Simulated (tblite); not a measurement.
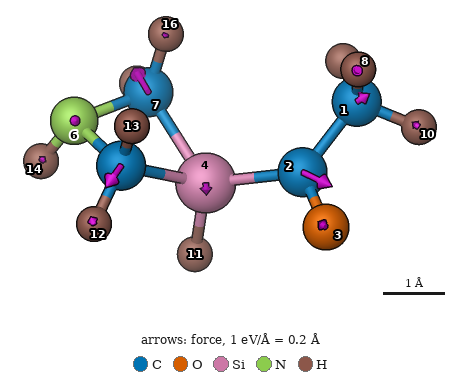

Starting geometry of C4H9NOSi with the computed forces as purple arrows. Style: ball-and-stick. Shown at a tilt.

All numbers below come from GFN2-xTB geometry optimisation, gas phase (tblite). 

Q: What follows when this structure is relaxed?

A: It isn't relaxed: the largest force vector, on a C atom, is 4.25 eV/Å. The final displacements have little in common with the starting forces (cosine between the two patterns 0.13). An H atom moves most after the best rigid fit: 1.95 Å. Largest moves by element: H 1.95 Å, O 1.16 Å, N 1.04 Å, C 0.46 Å, Si 0.31 Å. Near-neighbour distances that change, for instance: C–Si 1.816 → 1.924 Å, C–Si 1.865 → 1.923 Å, C–H 1.125 → 1.087 Å, C–O 1.237 → 1.210 Å. Among the angles between lasting bonds that change: C–N–C 90.4° → 102.0°, C–C–Si 125.3° → 116.9°, H–C–H 103.1° → 111.0°. Among other motions, torsion angles change about C–N by about 65°, C–C by about 60°, C–N by about 60°. After 146 geometry steps the energy has fallen by 23.3 kcal/mol. The run took 1.6 s on 1 thread of Arm Neoverse N1 (shared host).
